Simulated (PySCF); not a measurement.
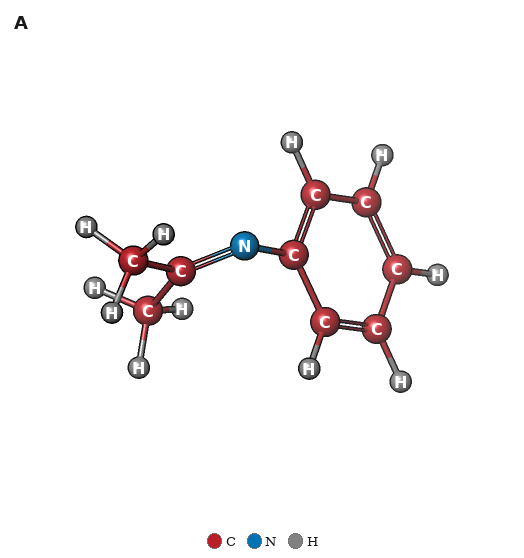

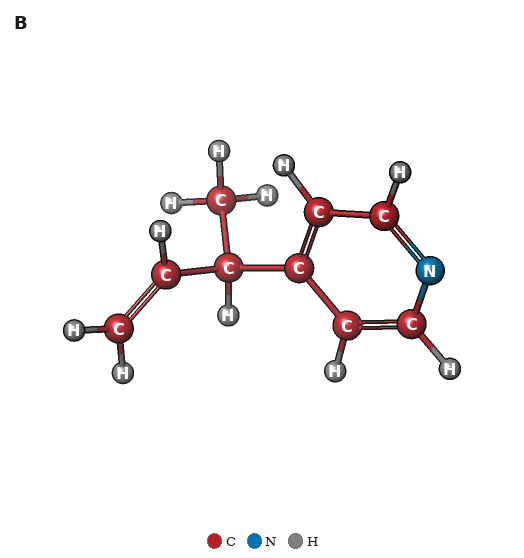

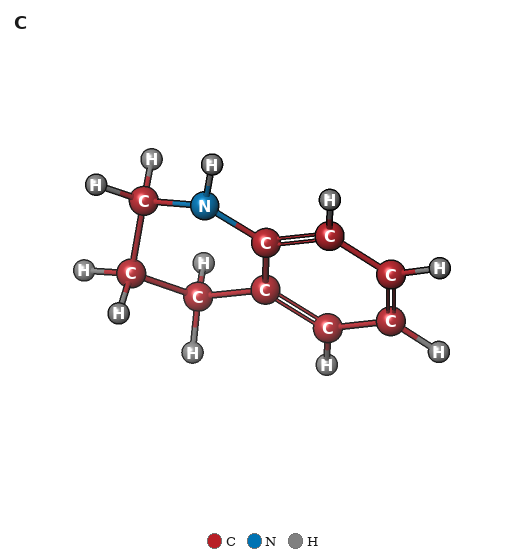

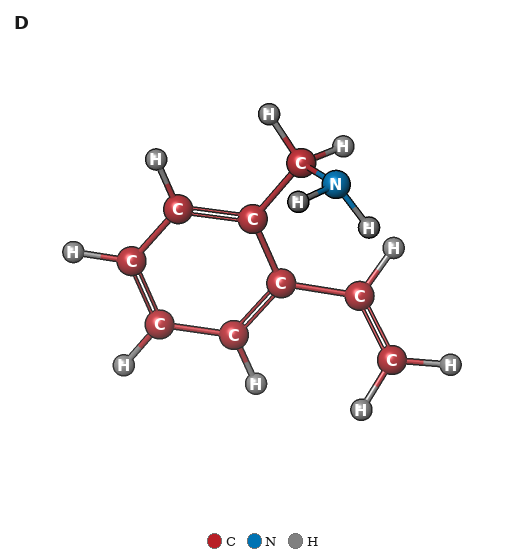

4 stationary structures of one formula. Geometries: PBE0-D3(BJ)/def2-SVP. Electronic energies: PBE0-D3(BJ)/def2-SVP (PySCF 2.14.0), without zero-point energy. No frequency run is at hand to confirm each as a minimum. Each is one conformer, not always the lowest.

Question: How are they related?

Answer: They are constitutional isomers of C9H11N: A `CC(C)=Nc1ccccc1`, B `C=C[C@@H](C)c1ccncc1`, C `c1ccc2c(c1)CCCN2`, D `C=Cc1ccccc1CN`.

Question: Which structure is the most stable?

Answer: C is lowest; A lies 0.776 eV above it, D lies 1.258 eV above it, B lies 1.373 eV above it.

Run times: 4 timed runs behind this (PBE0-D3(BJ)/def2-SVP geometry optimisation; inputs of 21 atoms) took 1.7 to 9.8 min of wall time each, on one thread (processor not recorded).
